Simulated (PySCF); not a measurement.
## NMR shielding calculation of C3H5O4S (charge −1)

The run: NMR shielding calculation of C3H5O4S, charge −1. Method and program: GIAO PBE0/pcSseg-1 NMR shielding, non-relativistic, gas phase (PySCF 2.14.0).

The geometry comes from this level: GFN2-xTB, MD frame at 800 fs, 400 K. It belongs to a series of runs on one base structure; here: MD frame at 800 fs, 400 K. Figures and captions count atoms from 1; the log counts them from 0 in places.

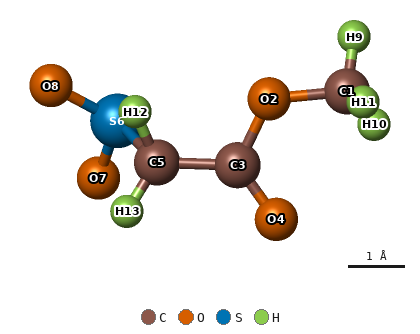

Fig. 1: The structure (ball-and-stick view, seen at a tilt; atoms are numbered from 1 in the order of the input). Bond lengths as drawn: C–C 1.46 Å, C–H 1.03 to 1.11 Å, C–O 1.20 to 1.41 Å, C–S 2.04 Å and O–S 1.43 to 1.48 Å.

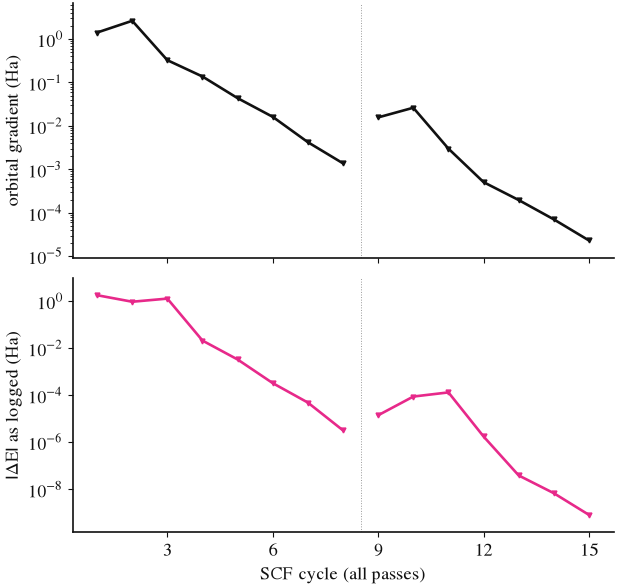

Fig. 2: Convergence of the self-consistent field: orbital gradient and size of the energy change against the SCF cycle. The dotted line marks the change from a coarse to the final integration grid. The first 8 cycles use a coarse grid, the final grid takes over at cycle 9, and the field converges after 15 cycles in all.

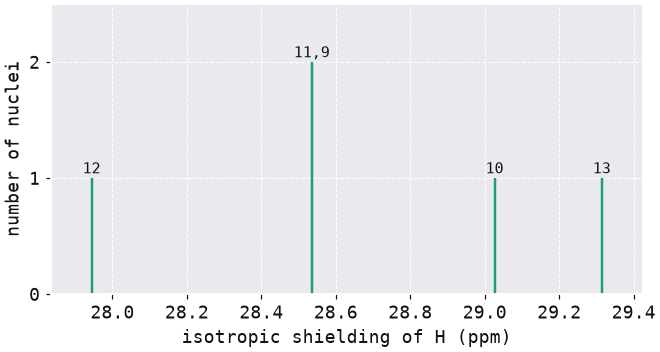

Fig. 3: Isotropic shieldings of the hydrogen nuclei in this fixed geometry, labelled by atom number; shielding grows to the right, so chemical shift grows to the left. The least shielded is H12 (27.9 ppm), the most shielded H13 (29.3 ppm).

These pictures come from the run below.

## Input
```
{"job": {"kind": "nmr", "xc": "PBE0", "basis": "pcSseg-1", "pop": false}, "charge": -1, "multiplicity": 1}
C      1.252700    -1.110700     0.692100
O      0.129100    -0.251100     0.693700
C     -1.092600    -0.735100     1.024300
O     -1.158500    -1.819100     1.546200
C     -2.182600     0.210400     0.801800
S     -2.769000     0.422900    -1.143600
O     -3.910000    -0.383900    -1.457000
O     -3.121000     1.855000    -1.048500
H      1.827000    -0.738400    -0.134300
H      1.065400    -2.090000     0.432000
H      1.641300    -1.002000     1.682600
H     -1.798000     1.243500     0.720400
H     -3.080300     0.076800     1.331000
```

The first line tells a small driver script what to run in PySCF; the rest is the geometry in Å.

Run as:
```bash
OMP_NUM_THREADS=1 python <driver script> task.json out
```

## Log
```
coarse grid: 12328 points
cycle   1  E = -815.2986236857  dE =  1.778e+00  |g| = 1.406e+00  |ddm| = 3.634e+00
cycle   2  E = -814.3615692357  dE =  9.371e-01  |g| = 2.622e+00  |ddm| = 3.965e+00
cycle   3  E = -815.6356402524  dE = -1.274e+00  |g| = 3.252e-01  |ddm| = 3.011e+00
cycle   4  E = -815.6565730809  dE = -2.093e-02  |g| = 1.368e-01  |ddm| = 4.225e-01
cycle   5  E = -815.6598615420  dE = -3.288e-03  |g| = 4.351e-02  |ddm| = 1.281e-01
cycle   6  E = -815.6601864800  dE = -3.249e-04  |g| = 1.616e-02  |ddm| = 4.377e-02
cycle   7  E = -815.6602349307  dE = -4.845e-05  |g| = 4.220e-03  |ddm| = 1.820e-02
cycle   8  E = -815.6602381165  dE = -3.186e-06  |g| = 1.375e-03  |ddm| = 4.690e-03
final grid: 117064 points
cycle   9  E = -815.7512827757  dE = -1.401e-05  |g| = 1.569e-02  |ddm| = 2.721e-02
cycle  10  E = -815.7511953337  dE =  8.744e-05  |g| = 2.618e-02  |ddm| = 3.579e-02
cycle  11  E = -815.7513266330  dE = -1.313e-04  |g| = 2.999e-03  |ddm| = 2.541e-02
cycle  12  E = -815.7513283893  dE = -1.756e-06  |g| = 5.086e-04  |ddm| = 2.767e-03
cycle  13  E = -815.7513284280  dE = -3.876e-08  |g| = 1.970e-04  |ddm| = 5.170e-04
cycle  14  E = -815.7513284348  dE = -6.824e-09  |g| = 7.072e-05  |ddm| = 1.921e-04
cycle  15  E = -815.7513284357  dE = -8.176e-10  |g| = 2.314e-05  |ddm| = 7.909e-05
converged SCF energy = -815.7513284357

GIAO shielding tensors (ppm)
atom      isotropic    diamagn.    paramagn.     s11        s22        s33       span
  0 C      140.075     245.993    -105.917    112.388    120.460    187.379     74.991
  1 O      173.796     402.787    -228.991     25.129    211.013    285.246    260.117
  2 C       13.246     245.705    -232.459    -82.470     47.372     74.837    157.307
  3 O      -47.135     403.157    -450.292   -274.662   -171.729    304.986    579.649
  4 C      104.850     257.248    -152.398     60.588    102.717    151.244     90.655
  5 S      -25.662    1047.306   -1072.968   -189.982     35.384     77.612    267.594
  6 O       41.055     398.050    -356.995    -83.641     12.065    194.739    278.381
  7 O       17.469     401.560    -384.091    -93.424     24.777    121.054    214.478
  8 H       28.552      31.015      -2.463     23.935     27.710     34.011     10.076
  9 H       29.026      32.041      -3.015     26.061     27.766     33.252      7.191
 10 H       28.519      30.034      -1.515     23.255     26.605     35.695     12.440
 11 H       27.944      32.391      -4.447     24.765     26.586     32.481      7.716
 12 H       29.314      32.235      -2.921     27.126     29.503     31.314      4.189
```

## Results in brief

- outcome: converged
- total energy: −815.751328 hartree
- HOMO: −0.77 eV
- LUMO: 4.06 eV
- isotropic shielding, C: 13.2 to 140.1 ppm
- isotropic shielding, O: −47.1 to 173.8 ppm
- isotropic shielding, S: −25.7 ppm
- isotropic shielding, H: 27.9 to 29.3 ppm
- hardware: 1 CPU thread, shared host
- wall time: 46 s
- peak memory: 0.79 GiB

Hardware used: one thread of Intel Xeon at 2.5 GHz. The machine was shared with other jobs.
